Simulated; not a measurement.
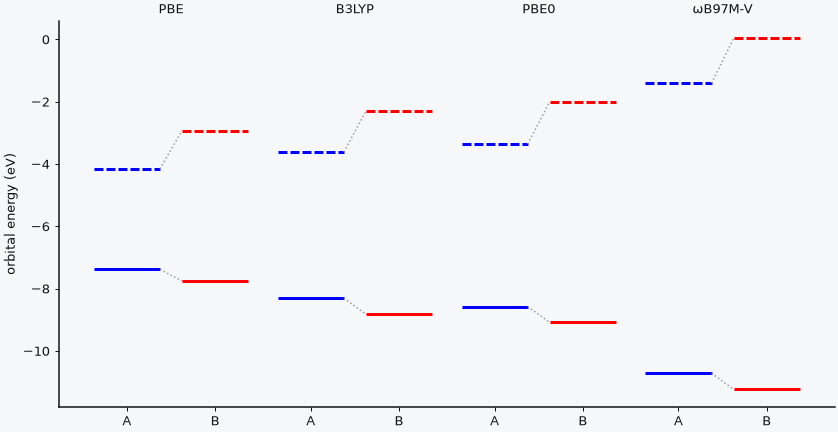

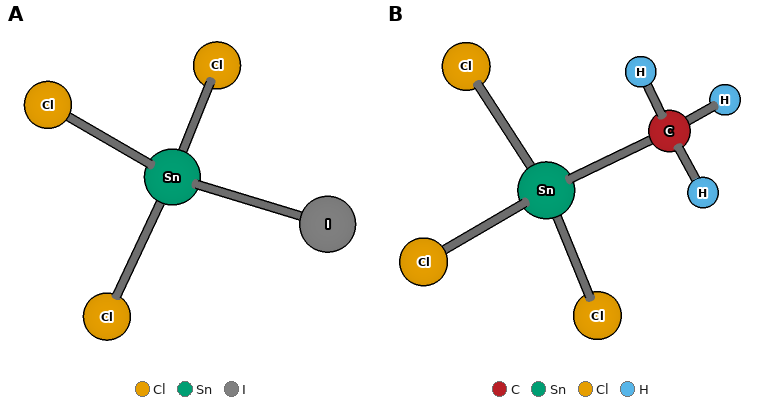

One change: A, SnICl₃ (SMILES [Cl][Sn]([Cl])([Cl])[I]), becomes B, CH₃Cl₃Sn (SMILES [CH3][Sn]([Cl])([Cl])[Cl]). I on Sn is replaced by CH₃. HOMO (solid) and LUMO (dashed) computed in def2-TZVPP at PBE0-D4/def2-TZVP geometries, both minima by their frequencies, gas phase. Empty levels above zero depend strongly on the basis.

> What does the change do to HOMO and LUMO?

PBE: the HOMO falls by 0.37 eV, the LUMO rises by 1.23 eV, and the separation goes from 3.23 to 4.83 eV. B3LYP: the HOMO falls by 0.52 eV, the LUMO rises by 1.32 eV, and the separation goes from 4.69 to 6.52 eV. PBE0: the HOMO falls by 0.51 eV, the LUMO rises by 1.35 eV, and the separation goes from 5.22 to 7.08 eV. ωB97M-V: the HOMO falls by 0.52 eV, the LUMO rises by 1.43 eV, and the separation goes from 9.31 to 11.27 eV.

> Do the functionals agree on the effect?

They agree on the direction for both levels; the HOMO shift lies between −0.52 and −0.37 eV and the LUMO shift between 1.23 and 1.43 eV, while the separations themselves differ by up to 6.4 eV between functionals.

Note: core potentials past krypton; spin-orbit coupling is left out, and with Sn and I it can shift these values.
